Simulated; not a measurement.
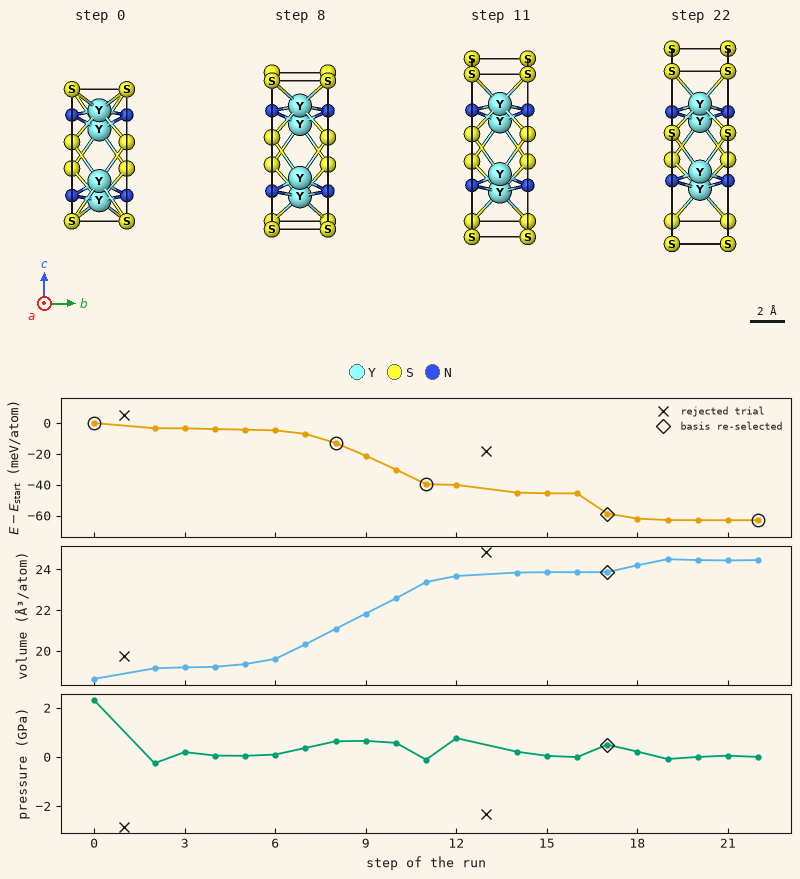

Frames of a relaxation of solid Y$_{4}$S$_{3}$N$_{2}$ (built on the Nd4Mg3Co2-10 type type), marked on the history of the run. A ball-and-stick model of the cell of the calculation, seen along the a axis.

These are results of an electronic-structure code, DFT, r2SCAN+rVV10, plane waves, PAW, not measurements. (plane-wave cutoff 500 eV; k-point mesh 4 × 8 × 4; occupations fermi dirac; smearing width 0.03 eV; no spin polarisation; cell and atoms relaxed; force threshold 0.01 eV/Å; at most 120 steps)

Describe the path.

Answer. The run was cut off at its time limit before the relaxation converged, so the last structure is only a point on the way. The largest moves relative to the cell, 1.56 Å, are those of N atoms. Largest moves by element: N 1.56 Å, Y 1.24 Å, S 0.81 Å. The drawn cell changes as follows: a 6.535 → 6.916 Å (+5.8 %), b 3.264 → 3.337 Å (+2.2 %), c 7.942 → 10.655 Å (+34.2 %), β 98.2° → 116.5°; the volume changes by +31.3 %. Among the contacts that change: Y–Y 3.565 → 7.285 Å, S–Y 3.281 → 5.462 Å, Y–Y 3.640 → 3.463 Å, S–Y 2.866 → 2.689 Å. Bonds break: S–Y (3.28 → 5.46 Å). Among the angles between lasting bonds that change: Y–S–Y 120.1° → 152.9°, Y–S–Y 160.0° → 132.4°, S–Y–S 108.7° → 129.7°. The space group stays P2/m (No. 10). The energy falls by 63.0 meV per atom in 19 accepted moves (22 points after the start). The largest force component goes from 0.14 to 0.0011 eV/Å. The pressure goes from 2.31 to 0.00 GPa. The line search rejected the trial steps at points 1, 13 of the run. At 1 point the geometry stayed and the basis and grid were re-selected for the new cell (energy shift of 13.0 meV per atom at most each time). From step 0 to 8: N atoms move most (0.45 Å), volume +13.2 %, energy −12.9 meV per atom. From step 8 to 11: N atoms move most (0.53 Å), volume +10.9 %, energy −26.7 meV per atom. From step 11 to 22: N atoms move most (0.43 Å), volume +4.6 %, energy −23.4 meV per atom.

```
step  E − E(0), meV/atom  largest force component, eV/Å  pressure, GPa  volume, Å³/atom                      note
   0                0.00                         0.1377           2.31           18.632                          
   1                5.47                         0.3513          -2.85           19.731                  rejected
   2               -3.32                         0.0683          -0.25           19.150                          
   3               -3.43                         0.1882           0.20           19.195                          
   4               -3.90                         0.0421           0.06           19.221                          
   5               -4.30                         0.0437           0.05           19.356                          
   6               -4.71                         0.0511           0.10           19.610                          
   7               -7.00                         0.1186           0.37           20.326                          
   8              -12.91                         0.2444           0.64           21.084                          
   9              -21.21                         0.3066           0.66           21.834                          
  10              -30.12                         0.3446           0.58           22.580                          
  11              -39.61                         0.1835          -0.11           23.379                          
  12              -40.07                         0.7436           0.77           23.674                          
  13              -18.25                         1.2620          -2.32           24.840                  rejected
  14              -45.06                         0.1360           0.22           23.842                          
  15              -45.53                         0.0503           0.05           23.860                          
  16              -45.57                         0.0057           0.00           23.863                          
  17              -58.62                         0.0042           0.50           23.863  same geometry, new basis
  18              -61.92                         0.0706           0.22           24.198                          
  19              -62.85                         0.0922          -0.08           24.497                          
  20              -62.94                         0.0182           0.00           24.455                          
  21              -62.97                         0.0067           0.05           24.437                          
  22              -62.97                         0.0011           0.00           24.455
```

Cost: the r2SCAN+rVV10 relaxation behind this (9 atoms in its input) was stopped at its time limit after 7.7 min of wall time on 4 threads of Arm Neoverse V1, with a peak memory of 1.6 GiB. Launch command: `dft run input.yaml --threads 4 --pin off --max-ram 4608MiB --backend cpu --events-out ev --progress --plain --runs-dir out`. The host was shared, so the time is rough. The program was a development build.
